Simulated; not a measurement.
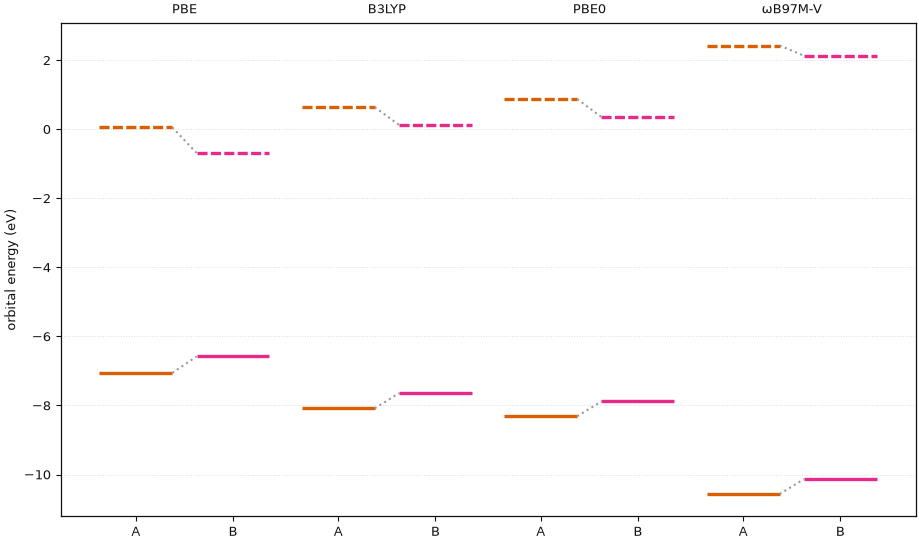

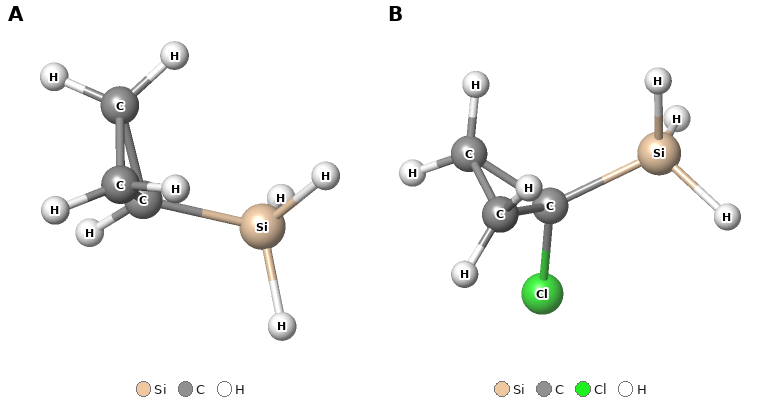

One change: A, C₃H₈Si (SMILES [SiH3]C1CC1), becomes B, C₃H₇ClSi (SMILES [SiH3]C1(Cl)CC1). H on C is replaced by Cl. HOMO (solid) and LUMO (dashed) computed in def2-TZVPP at PBE0-D4/def2-TZVP geometries, both minima by their frequencies, gas phase. Empty levels above zero depend strongly on the basis.

**What does the change do to HOMO and LUMO?**

PBE: the HOMO rises by 0.48 eV, the LUMO falls by 0.74 eV, and the separation goes from 7.11 to 5.89 eV. B3LYP: the HOMO rises by 0.44 eV, the LUMO falls by 0.51 eV, and the separation goes from 8.72 to 7.77 eV. PBE0: the HOMO rises by 0.43 eV, the LUMO falls by 0.52 eV, and the separation goes from 9.18 to 8.24 eV. ωB97M-V: the HOMO rises by 0.43 eV, the LUMO falls by 0.30 eV, and the separation goes from 12.99 to 12.26 eV.

**Do the functionals agree on the effect?**

They agree on the direction for both levels; the HOMO shift lies between 0.43 and 0.48 eV and the LUMO shift between −0.74 and −0.30 eV, while the separations themselves differ by up to 6.4 eV between functionals.
